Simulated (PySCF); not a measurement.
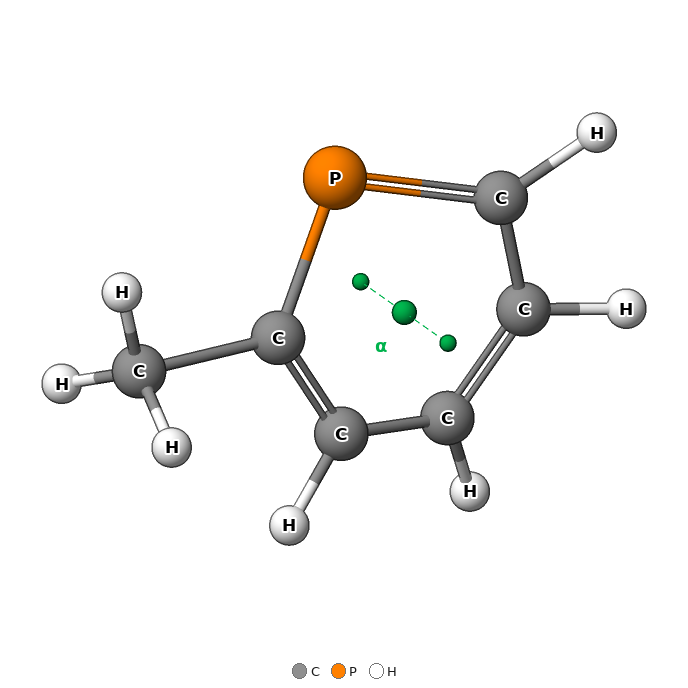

The small points mark where nucleus-independent chemical shifts (NICS) were computed: at the centre of each lettered ring and 1 Å above and below it. Geometry: a distorted geometry made from a computed GFN2-xTB structure, not a minimum. Level of theory: GIAO PBE0/pcSseg-1 NMR shielding, non-relativistic, gas phase (PySCF 2.14.0).

Give NICS(0), NICS(1) and the out-of-plane component NICS(1)zz for each ring (means of the two sides).

| ring | members | NICS(0) | NICS(1) | NICS(1)zz |
| --- | --- | --- | --- | --- |
| α | C5P | −7.7 | −10.4 | −26.3 |

Values in ppm.

### What do the values say about the ring currents?

Ring α: diatropic, as in an aromatic ring. NICS is one index among several.

The PBE0/pcSseg-1 NMR shielding run behind this (14 atoms in its input) took 67 s of wall time on one thread (processor not recorded).
